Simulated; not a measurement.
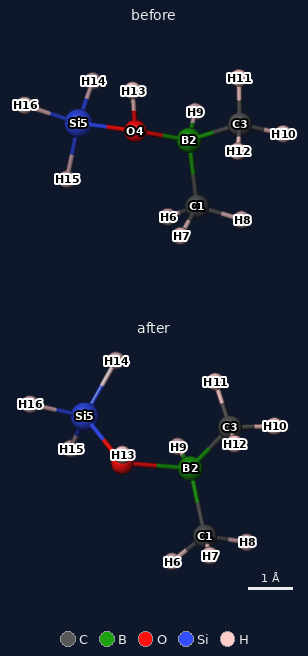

The structure of C2H11BOSi (coarse preliminary run) before (top) and after (bottom) a relaxation, at one scale.

The picture is a ball-and-stick view, seen at a tilt.

The start comes from a force field.

Computed with RKS PBE-D4/def2-SVP.

Input
```yaml
crystal:
  periodic: [false, false, false]
  atoms:
    - {symbol: C, position_ang: [1.108700, 1.091900, 0.446000]}
    - {symbol: B, position_ang: [0.403600, -0.254000, -0.069200]}
    - {symbol: C, position_ang: [1.241900, -0.811100, -1.319400]}
    - {symbol: O, position_ang: [-0.931300, -0.024300, -0.510500]}
    - {symbol: Si, position_ang: [-2.045100, 0.036000, 0.856000]}
    - {symbol: H, position_ang: [0.682600, 1.406800, 1.444500]}
    - {symbol: H, position_ang: [0.824300, 1.957100, -0.264600]}
    - {symbol: H, position_ang: [2.204000, 1.065100, 0.484200]}
    - {symbol: H, position_ang: [0.491800, -1.047100, 0.849900]}
    - {symbol: H, position_ang: [2.335400, -0.948200, -0.976600]}
    - {symbol: H, position_ang: [0.862900, -1.794000, -1.611400]}
    - {symbol: H, position_ang: [1.247300, -0.092500, -2.139200]}
    - {symbol: H, position_ang: [-1.336700, -0.843300, -0.976500]}
    - {symbol: H, position_ang: [-1.866000, -1.111300, 1.765000]}
    - {symbol: H, position_ang: [-1.807000, 1.269800, 1.627300]}
    - {symbol: H, position_ang: [-3.439300, 0.076600, 0.438800]}
basis:
  gaussian: {orbitals: def2-SVP}
hamiltonian: {xc: pbe, dispersion: d4}
relax: {f_tol: 0.03, max_steps: 200}
```

Launched with:
```bash
dft run in.yaml --threads 4 --pin off --events-out ev --progress --plain --max-ram 11315MiB
```

Describe what moved and what it gained.

The largest move after the best rigid fit is that of H13, 1.26 Å. Largest moves by element: H 1.26 Å, O 0.56 Å, Si 0.48 Å, C 0.48 Å, B 0.39 Å. Near-neighbour distances that change, for instance: B2–O4 1.425 → 1.717 Å, Si5–H16 1.456 → 1.508 Å, O4–H13 1.026 → 0.977 Å, C3–H10 1.154 → 1.111 Å. Among the angles between lasting bonds that change: Si5–O4–H13 97.5° → 118.1°, O4–B2–H9 114.0° → 96.0°, C1–B2–C3 108.2° → 118.7°. Among other motions, groups turn about B2–O4 by about 65°. After 18 geometry steps the energy has fallen by 1.276 eV. The largest force component goes from 5.6 to 0.017 eV/Å. The run took 33 s on 4 threads of Arm Neoverse V1, with other jobs on the host.
